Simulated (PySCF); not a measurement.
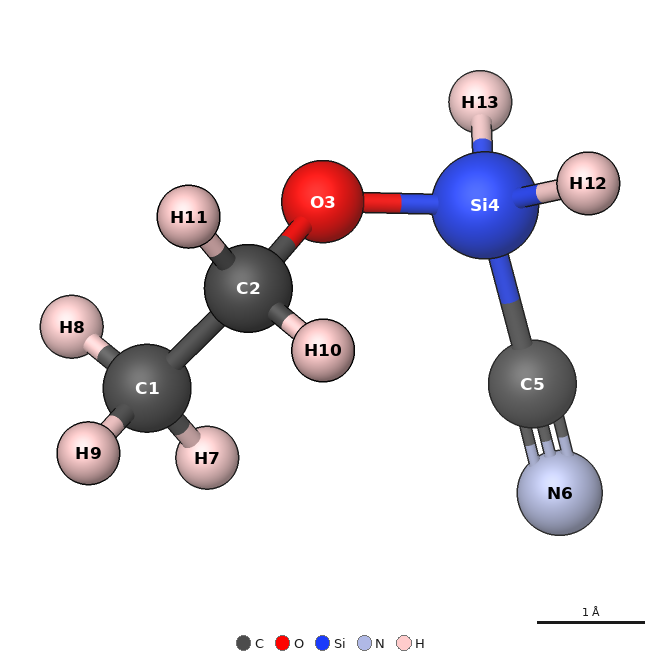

The view is orthographic, and the bar gives the scale. Geometry: an image of a reaction path computed with GFN2-xTB, not a minimum.

Give an XYZ file in the frame of the picture: x to the right, y up, z towards the viewer, origin at the mean of the atomic positions.

```xyz
13
C3H7NOSi
C   -1.68  -0.72   0.21
C   -0.73   0.22   0.94
O   -0.03   1.03   0.04
Si   1.49   0.99  -0.50
C    1.93  -0.68  -1.23
N    2.19  -1.70  -1.69
H   -1.12  -1.37  -0.46
H   -2.39  -0.14  -0.39
H   -2.23  -1.33   0.92
H   -0.03  -0.36   1.55
H   -1.29   0.89   1.60
H    2.45   1.20   0.58
H    1.44   1.96  -1.58
```

Cost: the PBE0/pcSseg-1 NMR shielding run behind this (13 atoms in its input) took 10 s of wall time on one thread of Arm Neoverse V2, with a peak memory of 0.72 GiB. The host was shared, so the time is rough.
